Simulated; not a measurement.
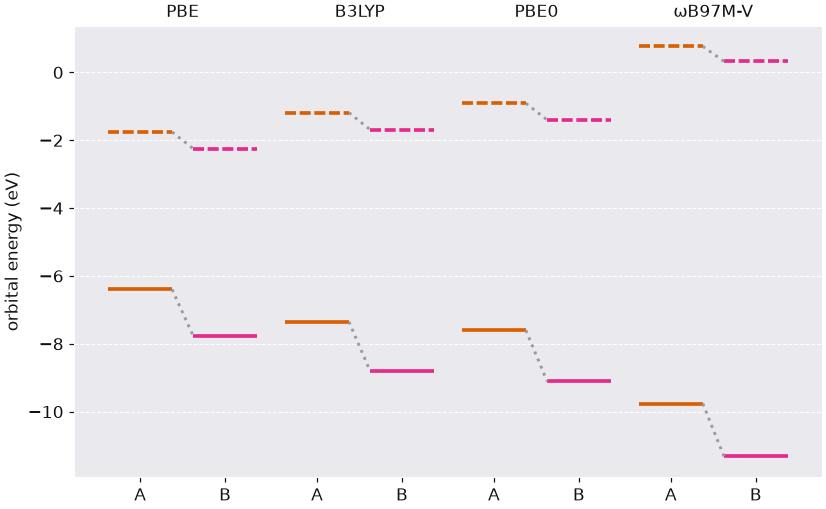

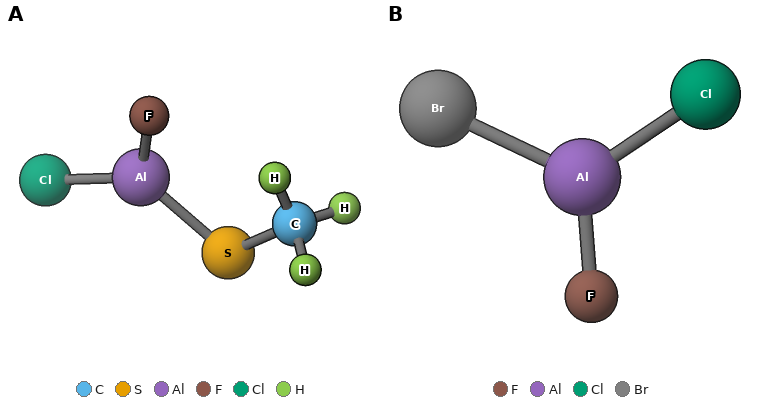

One change: A, CH₃AlClFS (SMILES C[S][Al]([F])[Cl]), becomes B, AlBrClF (SMILES [F][Al]([Cl])[Br]). CH₃S (bound through S) on Al is replaced by Br. HOMO (solid) and LUMO (dashed) computed in def2-TZVPP at PBE0-D4/def2-TZVP geometries, both minima by their frequencies, gas phase. Empty levels above zero depend strongly on the basis.

**What does the change do to HOMO and LUMO?**

PBE: the HOMO falls by 1.38 eV, the LUMO falls by 0.50 eV, and the separation goes from 4.64 to 5.52 eV. B3LYP: the HOMO falls by 1.46 eV, the LUMO falls by 0.50 eV, and the separation goes from 6.16 to 7.12 eV. PBE0: the HOMO falls by 1.51 eV, the LUMO falls by 0.49 eV, and the separation goes from 6.69 to 7.71 eV. ωB97M-V: the HOMO falls by 1.56 eV, the LUMO falls by 0.45 eV, and the separation goes from 10.53 to 11.64 eV.

**Do the functionals agree on the effect?**

They agree on the direction for both levels; the HOMO shift lies between −1.56 and −1.38 eV and the LUMO shift between −0.50 and −0.45 eV, while the separations themselves differ by up to 6.1 eV between functionals.

Note: one conformer of each flexible molecule.
